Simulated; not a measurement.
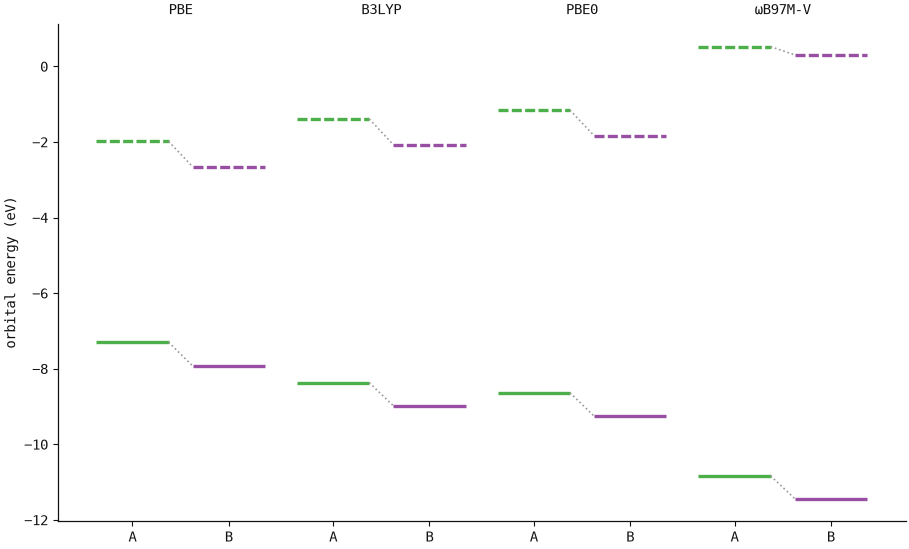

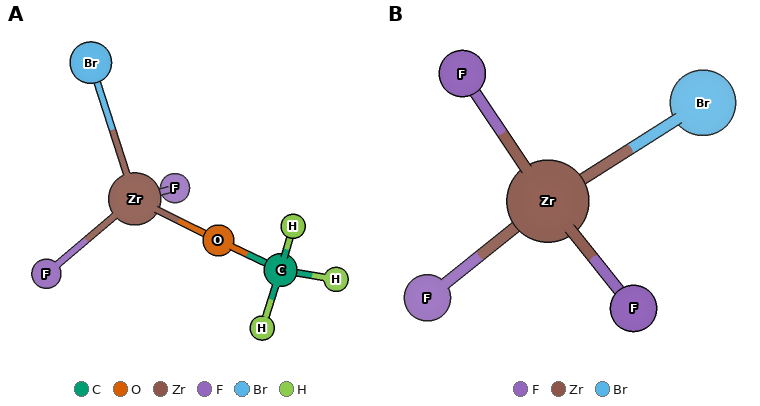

One change: A, CH₃BrF₂OZr (SMILES C[O][Zr]([F])([F])[Br]), becomes B, ZrBrF₃ (SMILES [F][Zr]([F])([F])[Br]). CH₃O (bound through O) on Zr is replaced by F. HOMO (solid) and LUMO (dashed) computed in def2-TZVPP at PBE0-D4/def2-TZVP geometries, both minima by their frequencies, gas phase. Empty levels above zero depend strongly on the basis.

**What does the change do to HOMO and LUMO?**

PBE: the HOMO falls by 0.63 eV, the LUMO falls by 0.67 eV, and the separation goes from 5.31 to 5.27 eV. B3LYP: the HOMO falls by 0.61 eV, the LUMO falls by 0.68 eV, and the separation goes from 6.98 to 6.91 eV. PBE0: the HOMO falls by 0.62 eV, the LUMO falls by 0.67 eV, and the separation goes from 7.48 to 7.42 eV. ωB97M-V: the HOMO falls by 0.60 eV, the LUMO falls by 0.22 eV, and the separation goes from 11.36 to 11.74 eV.

**Do the functionals agree on the effect?**

They agree on the direction for both levels; the HOMO shift lies between −0.63 and −0.60 eV and the LUMO shift between −0.68 and −0.22 eV, while the separations themselves differ by up to 6.5 eV between functionals.

Known limits of this run: core potentials past krypton; one conformer of each flexible molecule.
